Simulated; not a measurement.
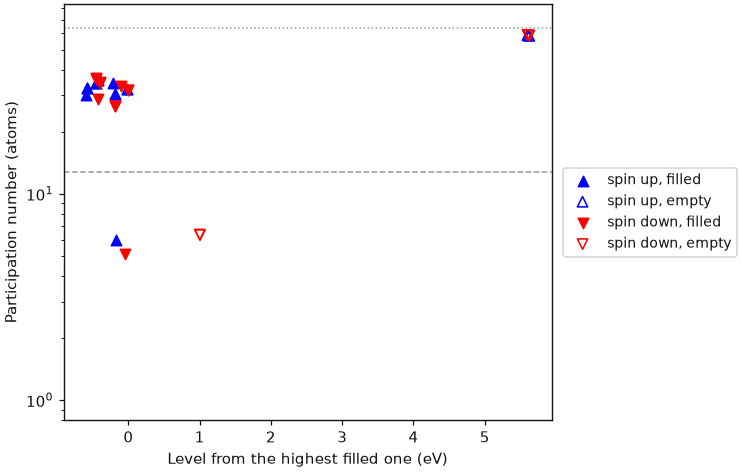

Levels near the gap of a 64-atom cell against the number of atoms over which each spreads (dotted: all atoms; dashed: a fifth of them). Host AlN with Mg on a site of Al.

Structure: Al$_{31}$MgN$_{32}$ (defect cell), 64 atoms in the cell, cell charge +1 e.

Method: DFT, HSE06, PAW, plane waves, one k point, (0.25, 0.25, 0.25), 420 eV cutoff, Fermi-Dirac smearing of 0.01 eV.

Question: Which of these levels are localised (under the dashed line)?

Answer: 4 of the 32 levels shown spread over less than a fifth of the cell: −0.17 eV (spin up, filled, over about 6 atoms, mostly N), −0.05 eV (spin down, filled, over about 5 atoms, mostly N), 1.00 eV (spin down, empty, over about 6 atoms, mostly N) and 1.01 eV (spin down, empty, over about 6 atoms, mostly N).

Question: What is the spin state?

Answer: The cell's moment is 2.0 μB.

Question: How far apart are the highest filled and the lowest empty level?

Answer: The lowest empty level lies 1.00 eV above the highest filled one.

One k point in a finite cell, so levels carry errors of tenths of an eV.

A run of the HSE06 single point behind this (64 atoms in its input) needed 14 s (wall time) on one NVIDIA GB200 GPU, with 8 threads of Arm Neoverse V2. The host was shared, and the program was a development build.
